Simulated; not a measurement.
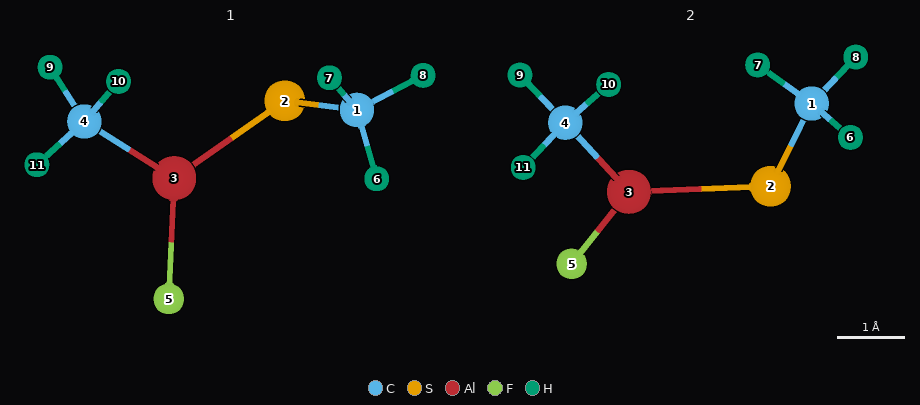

Two geometries of C2H6AlFS (coarse preliminary run), drawn at one scale. One is the start of a relaxation, the other its converged end. The picture is a ball-and-stick view, seen at a tilt.

Level of theory: RKS PBE-D4/def2-SVP. Set-up: force threshold 0.03 eV/Å; at most 200 steps.

### Which one is relaxed?

Structure 2 is the relaxed one. The start comes from a force field. Over 15 geometry steps the energy falls by 66.3 kJ/mol. Largest force component: 3.2 eV/Å at the start, 0.012 eV/Å at the end. The largest move after the best rigid fit is that of S2, 1.39 Å. Largest moves by element: S 1.39 Å, F 1.37 Å, H 0.97 Å, C 0.32 Å, Al 0.26 Å. Some distances before and after: Al3–F5 1.829 → 1.682 Å, C4–H11 1.044 → 1.110 Å, S2–Al3 2.251 → 2.188 Å, C1–H8 1.158 → 1.106 Å. Among the angles between lasting bonds that change: C1–S2–Al3 93.2° → 102.2°, S2–Al3–F5 120.6° → 113.7°, H6–C1–H8 103.3° → 108.9°. Among other motions, groups turn about S2–Al3 by about 85°, Al3–C4 by about 50°, C1–S2 by about 45°. The run took 9.5 s on 4 threads of AMD EPYC 9R45 96-Core (shared host).
